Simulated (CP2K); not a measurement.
# Core excitations of ethanol

Where do the core excitations of ethanol lie (C K and O K edges), and which settings decide that?

Main program and level: CP2K 2026.2; linear-response TDDFT with core-valence separation, all-electron GAPW.

## Step 1: Starting point

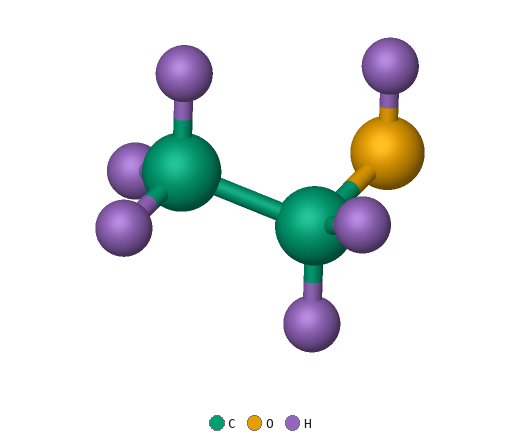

The cell as given, tilted (carbon teal, oxygen orange, hydrogen purple).

Bond lengths: C1–C2 1.515 Å, C2–O3 1.420 Å, C1–H4 1.094 Å, C1–H5 1.095 Å, C1–H6 1.095 Å, C2–H7 1.094 Å, C2–H8 1.094 Å, O3–H9 0.972 Å. Angles: C1–C2–O3 110.0°, C1–C2–H7 111.0°, C1–C2–H8 110.5°, O3–C2–H7 108.7°, O3–C2–H8 108.2°, H7–C2–H8 108.4°, C2–C1–H4 110.9°, C2–C1–H5 110.6°, C2–C1–H6 110.7°, H4–C1–H5 108.9°, H4–C1–H6 108.8°, H5–C1–H6 106.9°, C2–O3–H9 107.5°.

## Step 2: Relaxing the start structure

The start structure is a rough guess, built from the bonding pattern.

Input file run.inp:

```
&GLOBAL
  PROJECT mol
  RUN_TYPE GEO_OPT
  PRINT_LEVEL LOW
  PREFERRED_DIAG_LIBRARY SCALAPACK
&END GLOBAL
&MOTION
  &GEO_OPT
    OPTIMIZER BFGS
    MAX_ITER 60
    MAX_FORCE 6.0E-4
    MAX_DR 6.0E-3
    RMS_DR 3.0E-3
  &END GEO_OPT
&END MOTION
&FORCE_EVAL
  &DFT
    BASIS_SET_FILE_NAME BASIS_MOLOPT_UZH
    POTENTIAL_FILE_NAME POTENTIAL_UZH
    CHARGE 0
    &MGRID
      CUTOFF 320
      REL_CUTOFF 40
    &END MGRID
    &SCF
      EPS_SCF 1.0E-6
      MAX_SCF 60
    &END SCF
    &XC
      &XC_FUNCTIONAL PBE
      &END XC_FUNCTIONAL
    &END XC
  &END DFT
  &SUBSYS
    &CELL
      ABC 11 11 11
      PERIODIC XYZ
    &END CELL
    &TOPOLOGY
      &CENTER_COORDINATES
      &END CENTER_COORDINATES
    &END TOPOLOGY
    &COORD
      C    -0.854400    0.223500    0.194300
      C     0.387100   -0.358500   -0.448900
      O     1.531600    0.384300   -0.054800
      H    -1.747600   -0.327800   -0.112600
      H    -0.974900    1.275800   -0.083300
      H    -0.777100    0.189200    1.286000
      H     0.528300   -1.403200   -0.155500
      H     0.310300   -0.313800   -1.539200
      H     1.596600    0.330500    0.914000
    &END COORD
    &KIND C
      BASIS_SET TZV2P-MOLOPT-PBE-GTH-q4
      POTENTIAL GTH-PBE-q4
    &END KIND
    &KIND O
      BASIS_SET TZV2P-MOLOPT-PBE-GTH-q6
      POTENTIAL GTH-PBE-q6
    &END KIND
    &KIND H
      BASIS_SET TZV2P-MOLOPT-PBE-GTH-q1
      POTENTIAL GTH-PBE-q1
    &END KIND
  &END SUBSYS
&END FORCE_EVAL
```

Run with:

```console
OMP_NUM_THREADS=2 cp2k.psmp -i run.inp -o run.out
```

Numbers of over 12 decimals in the logs are rounded to 6 here.

The program printed:

```text
 [... set-up and first SCF ...]
    13 DIIS/Diag.  0.24E-05    0.6     0.00000088       -30.9681900370 -1.52E-12
  *** SCF run converged in    13 steps ***
  Electronic density on regular grids:        -20.0000000019       -0.0000000019
  Core density on regular grids:               19.9999999988       -0.0000000012
  Total charge density on r-space grids:       -0.0000000031
  Total charge density g-space grids:          -0.0000000031
  Overlap energy of the core charge distribution:               1.46466e-06
[...]
Total charge density on r-space grids:        0.0000000913
  Total charge density g-space grids:           0.0000000913
  Overlap energy of the core charge distribution:               1.25468e-06
  Self energy of the core charge distribution:                -76.642919
  Core Hamiltonian energy:                                     23.246750
  Hartree energy:                                              31.583111
  Exchange-correlation energy:                                 -9.156886
  Total energy:                                               -30.969944
 ENERGY| Total FORCE_EVAL ( QS ) energy [hartree]            -30.969944
```

The job ended after 66 s (2 threads of Arm Neoverse V2, shared host; peak memory 0.72 GiB).

The optimisation converged. Bond lengths (Å): C1–C2 1.523, C2–O3 1.442, C–H 1.098 to 1.104, O–H 0.973.

## Step 3: C K edge, PBEh(45%), aug-cc-pVDZ

One atom of each bonding pattern is excited: C1 (bonded to C and 3 H) and C2 (bonded to C, O and 2 H).

Input file run.inp:

```
&GLOBAL
  PROJECT mol
  RUN_TYPE ENERGY
  PRINT_LEVEL LOW
  PREFERRED_DIAG_LIBRARY SCALAPACK
&END GLOBAL
&FORCE_EVAL
  &DFT
    BASIS_SET_FILE_NAME EMSL_BASIS_SETS
    POTENTIAL_FILE_NAME POTENTIAL
    AUTO_BASIS RI_XAS MEDIUM
    CHARGE 0
    &MGRID
      CUTOFF 300
      REL_CUTOFF 50
      NGRIDS 5
    &END MGRID
    &QS
      METHOD GAPW
    &END QS
    &POISSON
      PERIODIC NONE
      PSOLVER WAVELET
    &END POISSON
    &SCF
      SCF_GUESS ATOMIC
      EPS_SCF 1.0E-07
      MAX_SCF 60
    &END SCF
    &XC
      &XC_FUNCTIONAL
        &HYB_GGA_XC_PBEH
          _BETA 0.45
        &END HYB_GGA_XC_PBEH
      &END XC_FUNCTIONAL
      &HF
        FRACTION 0.45
        &MEMORY
          MAX_MEMORY 3000
        &END MEMORY
      &END HF
    &END XC
    &XAS_TDP
      &DONOR_STATES
        DEFINE_EXCITED BY_INDEX
        ATOM_LIST 1 2
        STATE_TYPES 1s 1s
        N_SEARCH 3
        LOCALIZE
      &END DONOR_STATES
      TAMM_DANCOFF T
      N_EXCITED 30
      GRID C 150 200
      &KERNEL
        RI_REGION 3
        &XC_FUNCTIONAL
          &HYB_GGA_XC_PBEH
            _BETA 0.45
          &END HYB_GGA_XC_PBEH
        &END XC_FUNCTIONAL
        &EXACT_EXCHANGE
          FRACTION 0.45
        &END EXACT_EXCHANGE
      &END KERNEL
    &END XAS_TDP
    &LOCALIZE
    &END LOCALIZE
  &END DFT
  &SUBSYS
    &CELL
      ABC 12 12 12
      PERIODIC NONE
    &END CELL
    &TOPOLOGY
      &CENTER_COORDINATES
      &END CENTER_COORDINATES
    &END TOPOLOGY
    &COORD
      C    -0.876320    0.219085    0.191377
      C     0.394199   -0.349256   -0.425977
      O     1.575249    0.386730   -0.049696
      H    -1.758747   -0.350267   -0.135382
      H    -1.011237    1.269056   -0.100045
      H    -0.836272    0.168846    1.289993
      H     0.510786   -1.416927   -0.169071
      H     0.359030   -0.279190   -1.521400
      H     1.643312    0.351924    0.920201
    &END COORD
    &KIND C
      BASIS_SET aug-cc-pVDZ
      POTENTIAL ALL
    &END KIND
    &KIND O
      BASIS_SET aug-cc-pVDZ
      POTENTIAL ALL
    &END KIND
    &KIND H
      BASIS_SET aug-cc-pVDZ
      POTENTIAL ALL
    &END KIND
  &END SUBSYS
&END FORCE_EVAL
```

The program printed:

```text
[banner, memory and clock lines left out]
 [... set-up lines ...]
 [... banner ...]
 TOTAL NUMBERS AND MAXIMUM NUMBERS
  Total number of            - Atomic kinds:                                   3
                             - Atoms:                                          9
                             - Shell sets:                                    54
                             - Shells:                                        57
                             - Primitive Cartesian functions:                 93
                             - Cartesian basis functions:                    129
                             - Spherical basis functions:                    123
  Maximum angular momentum of the orbital basis functions:                     2
 SCF PARAMETERS         Density guess:                                    ATOMIC
                        max_scf:                                              60
                        max_scf_history:                                       0
                        max_diis:                                              4
                        eps_scf:                                        1.00E-07
                        eps_scf_history:                                0.00E+00
                        eps_diis:                                       1.00E-01
                        eps_eigval:                                     1.00E-05
                        level_shift [a.u.]:                             0.000000
                        Mixing method:                           DIRECT_P_MIXING
                        No outer SCF
 Extrapolation method: initial_guess
 Number of electrons:                                                         26
 Number of occupied orbitals:                                                 13
 Number of molecular orbitals:                                                13
 Number of orbital functions:                                                123
 Number of independent orbital functions:                                    123
 SCF WAVEFUNCTION OPTIMIZATION
  Step     Update method      Time    Convergence         Total energy    Change
     1 P_Mix/Diag. 0.40E+00    4.6     0.47163882      -155.4129515708 -1.55E+02
     2 P_Mix/Diag. 0.40E+00    1.5     0.30345938      -155.0909740491  3.22E-01
     3 P_Mix/Diag. 0.40E+00    1.5     0.18884949      -154.9687345096  1.22E-01
     4 P_Mix/Diag. 0.40E+00    1.5     0.11552699      -154.9233741272  4.54E-02
     5 P_Mix/Diag. 0.40E+00    1.5     0.07024822      -154.9065787107  1.68E-02
     6 DIIS/Diag.  0.36E-02    1.5     0.04350082      -154.9003625424  6.22E-03
     7 DIIS/Diag.  0.74E-03    1.5     0.00113733      -154.8967597914  3.60E-03
     8 DIIS/Diag.  0.86E-03    1.5     0.00029563      -154.8967601110 -3.20E-07
     9 DIIS/Diag.  0.97E-04    1.5     0.00008029      -154.8967605601 -4.49E-07
    10 DIIS/Diag.  0.65E-04    1.5     0.00004857      -154.8967605592  9.02E-10
    11 DIIS/Diag.  0.42E-05    1.5     0.00000299      -154.8967605695 -1.04E-08
    12 DIIS/Diag.  0.15E-05    1.5     0.00000097      -154.8967605695 -3.30E-11
    13 DIIS/Diag.  0.54E-06    1.5     0.00000032      -154.8967605696 -4.09E-12
    14 DIIS/Diag.  0.32E-06    1.5     0.00000015      -154.8967605696 -2.84E-14
    15 DIIS/Diag.  0.10E-06    1.5     0.00000004      -154.8967605696 -1.14E-13
  *** SCF run converged in    15 steps ***
  Electronic density on regular grids:        -20.3746668488        5.6253331512
  Core density on regular grids:               26.0000000000       -0.0000000000
  Hard and soft densities (Lebedev):         -123.9007796481     -118.2754461752
  Total Rho_soft + Rho1_hard - Rho1_soft      -26.0000003217
  Total charge density (r-space):              -0.0000003217
  Total Rho_soft + Rho0_soft (g-space):        -0.0000003730
  Overlap energy of the core charge distribution:               3.4809e-06
  Self energy of the core charge distribution:               -139.598457
  Core Hamiltonian energy:                                    -18.148834
  Hartree energy:                                              48.166436
  Exchange-correlation energy:                                 -5.539993
  Hartree-Fock Exchange energy:                                -9.317198
  GAPW| Exc from hard and soft atomic rho1:                    -6.647507
  GAPW| local Eh = 1 center integrals:                        -23.811211
  Total energy:                                              -154.896761
  !===========================================================================!
  !                              XAS TDP                                      !
  !    Starting TDDFPT driven X-rays absorption spectroscopy calculations     !
  !===========================================================================!
  # Create and initialize the XAS_TDP environment
 LOCALIZE| The spread relative to a set of orbitals is computed
 LOCALIZE| Orbitals to be localized: Those with index between          1 and        3
 LOCALIZE| Spread defined by the Berry phase operator
 LOCALIZE| Optimal unitary transformation generated by Jacobi algorithm
  XAS_TDP| Reference calculation: Restricted Closed-Shell Kohn-Sham
  XAS_TDP| Tamm-Dancoff Approximation (TDA): On
  XAS_TDP| Transition Dipole Representation: VELOCITY
  XAS_TDP| EPS_PGF_XAS: 1.0E-05 (= EPS_PGF_ORB)
  XAS_TDP| EPS_FILTER: 1.0E-10
  XAS_TDP| Radial Grid(s) Info: Kind,  na,  nr
                                   C, 150, 200
  XAS_TDP| RI Region's Radius:  3.00 Ang
  XAS_TDP| XC Kernel Functional(s) used for the kernel:
 [... set-up lines ...]
  XAS_TDP| Exact Exchange Kernel: Yes
  EXACT_EXCHANGE| Scale: 0.450
  EXACT_EXCHANGE| Potential : Coulomb
  EXACT_EXCHANGE| EPS_SCREENING: 1.0E-08
  XAS_TDP| Overlap matrix occupation:  1.00
  # Localizing core orbitals for better identification
    Spread Functional     sum_in -w_i ln(|z_in|^2)    sum_in w_i(1-|z_in|^2)
                          sum_in w_i(1-|z_in|^2)/n
    Initial Spread (Berry) :                 0.2504331128        0.2501485732
                                             0.0833828577
    Localization by iterative Jacobi rotation
    Localization  for spin   1 converged in      1 iterations
    Spread Functional     sum_in -w_i ln(|z_in|^2)    sum_in w_i(1-|z_in|^2)
                          sum_in w_i(1-|z_in|^2)/n
    Total Spread (Berry) :                   0.2502688888        0.2499847625
                                             0.0833282542
  # Diagonalize localized MOs wrt the KS matrix in the subspace of each excited
    atom for better donor state identification.
  # Assign the relevant subset of the    3  lowest energy MOs to excited atoms
                    Associated    Associated        Distance to   MO spread (Ang^2)
  Spin  MO index    atom index     atom kind    MO center (Ang)   -w_i ln(|z_ij|^2)
     1         2             2             C          7.719E-05           2.754E-02
     1         3             1             C          2.187E-05           2.756E-02
  # Integrating the xc kernel on the atomic grids ...
      Excited atom, natoms in RI_REGION:
                 1                    9
                 2                    9
  # Computing the RI 3-center Coulomb integrals ...
  # Computing the RI 3-center Exchange integrals for batch    1(/   1) of 2 atoms of kind: C
  # Start of calculations for donor state of type 1s for atom   1 of kind C
    The following localized MO(s) have been associated with the donor state(s)
    based on the overlap with the components of a minimal STO basis:
                                             Spin   MO index     overlap(sum)
                                                1          3          0.99142
    The next best overlap for spin 1 is 0.00000 for MO with index    1
    Mulliken population analysis retricted to the associated MO(s) yields:
                                                  Spin  MO index     charge
                                                     1         3      0.991
    Calculations done:
    First singlet XAS excitation energy (eV):                283.507678
  # Start of calculations for donor state of type 1s for atom   2 of kind C
    The following localized MO(s) have been associated with the donor state(s)
    based on the overlap with the components of a minimal STO basis:
                                             Spin   MO index     overlap(sum)
                                                1          2          0.99231
    The next best overlap for spin 1 is 0.00000 for MO with index    1
    Mulliken population analysis retricted to the associated MO(s) yields:
                                                  Spin  MO index     charge
                                                     1         2      0.992
    Calculations done:
    First singlet XAS excitation energy (eV):                284.810018
  !===========================================================================!
  !     End of TDDFPT driven X-rays absorption spectroscopy calculations      !
  !===========================================================================!
 ENERGY| Total FORCE_EVAL ( QS ) energy [hartree]           -154.896761
```

Elapsed: 34 s, on 2 threads; peak memory 1.2 GiB.

123 basis functions. The leading line of an atom is its first one with 35 % of the strongest within 2.5 eV of its lowest line over the strength cut. The first lines with a strength over 0.0015, states within 0.01 eV together:

| atom | energy (eV) | states | strength, one atom |
| --- | --- | --- | --- |
| C1 (bonded to C and 3 H) | 283.51 | 1 | 0.0069 |
|  | 284.21 | 1 | 0.0180 |
|  | 284.45 | 1 | 0.0158 |
|  | 284.71 | 1 | 0.0032 |
|  | 285.22 | 1 | 0.0061 |
|  | 285.57 | 1 | 0.0053 |
|  | 285.91 | 1 | 0.0020 |
| C2 (bonded to C, O and 2 H) | 284.81 | 1 | 0.0200 |
|  | 285.61 | 1 | 0.0113 |
|  | 285.70 | 1 | 0.0244 |
|  | 286.04 | 1 | 0.0047 |
|  | 286.72 | 1 | 0.0099 |
|  | 287.05 | 1 | 0.0039 |
|  | 287.17 | 1 | 0.0034 |

On this uncorrected scale the thresholds (GW2X ionisation energy less its shift, from the run below) lie at C1 285.7 and C2 287.1 eV; lines above them are discretised continuum.

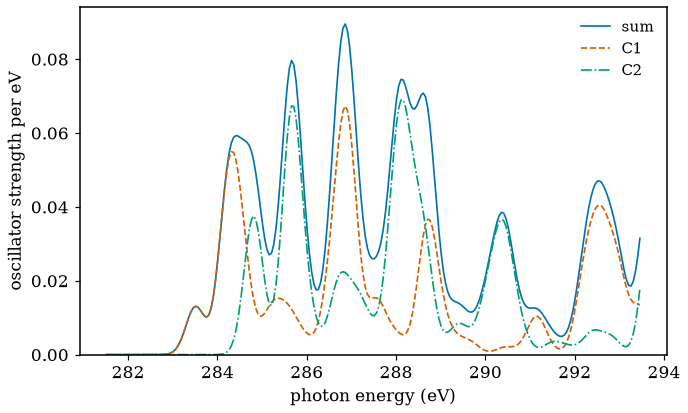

The C K spectrum of all atoms, Gaussian full width 0.5 eV.

## Step 4: GW2X correction, C K edge

Changed: GW2X switched on. The orbitals of the earlier run with this functional and basis are copied in, so most of the SCF is skipped.

Changes to run.inp since step 3:

```diff
@@ -25,3 +25,3 @@
     &SCF
-      SCF_GUESS ATOMIC
+      SCF_GUESS RESTART
       EPS_SCF 1.0E-07
@@ -64,2 +64,4 @@
       &END KERNEL
+      &GW2X
+      &END GW2X
     &END XAS_TDP
```

The program printed:

```text
 [... SCF ...]
 Total energy:                                              -154.896761
 [...]
  # Start of calculations for donor state of type 1s for atom   1 of kind C
    The following localized MO(s) have been associated with the donor state(s)
    based on the overlap with the components of a minimal STO basis:
                                             Spin   MO index     overlap(sum)
                                                1          3          0.99142
    The next best overlap for spin 1 is 0.00000 for MO with index    1
    Mulliken population analysis retricted to the associated MO(s) yields:
                                                  Spin  MO index     charge
                                                     1         3      0.991
    - GW2X correction for donor MO with spin  1 and MO index    3:
                             iteration                convergence (eV)
                                     1                       11.297390
                                     2                        1.301058
                                     3                        0.008434
      Final GW2X shift for this donor MO (eV):   6.484485
    Calculations done:
    First singlet XAS excitation energy (eV):                289.992164
    Ionization potentials for XPS (GW2X):                    292.195476
  # Start of calculations for donor state of type 1s for atom   2 of kind C
    The following localized MO(s) have been associated with the donor state(s)
    based on the overlap with the components of a minimal STO basis:
                                             Spin   MO index     overlap(sum)
                                                1          2          0.99231
    The next best overlap for spin 1 is 0.00000 for MO with index    1
    Mulliken population analysis retricted to the associated MO(s) yields:
                                                  Spin  MO index     charge
                                                     1         2      0.992
    - GW2X correction for donor MO with spin  1 and MO index    2:
                             iteration                convergence (eV)
                                     1                       11.330923
                                     2                        1.251982
                                     3                        0.007579
      Final GW2X shift for this donor MO (eV):   6.490566
    Calculations done:
    First singlet XAS excitation energy (eV):                291.300583
    Ionization potentials for XPS (GW2X):                    293.623158
  !===========================================================================!
  !     End of TDDFPT driven X-rays absorption spectroscopy calculations      !
  !===========================================================================!
 ENERGY| Total FORCE_EVAL ( QS ) energy [hartree]           -154.096947
```

The job ended after 13 s (2 threads; peak memory 1.2 GiB).

The closing ENERGY line (-154.097 Ha) differs from the SCF total energy (-154.897 Ha); it is printed after the GW2X step and isn't used here.

Against PBEh(45%) in aug-cc-pVDZ, the leading lines move by +6.48 eV (C1, to 289.99) and +6.49 eV (C2, to 291.30).

| atom | GW2X shift (eV) | core ionisation energy (eV) | leading line (eV) | term value (eV) |
| --- | --- | --- | --- | --- |
| C1 | 6.48 | 292.20 | 289.99 | 2.21 |
| C2 | 6.49 | 293.62 | 291.30 | 2.32 |

(Part 1 of 2 ends here.)

[Banner, clock and machine lines of the logs are left out without a mark of their own.]

[Logs are printed without paths, hosts, clocks, repeated set-up lines and the standing remarks that a program may print on its own settings, such as how far it seeks lower states.]

[Hosts, paths, dates, database ids (printed as entryN), source tags and the programs' standing remarks are cut or masked in the printed files.]
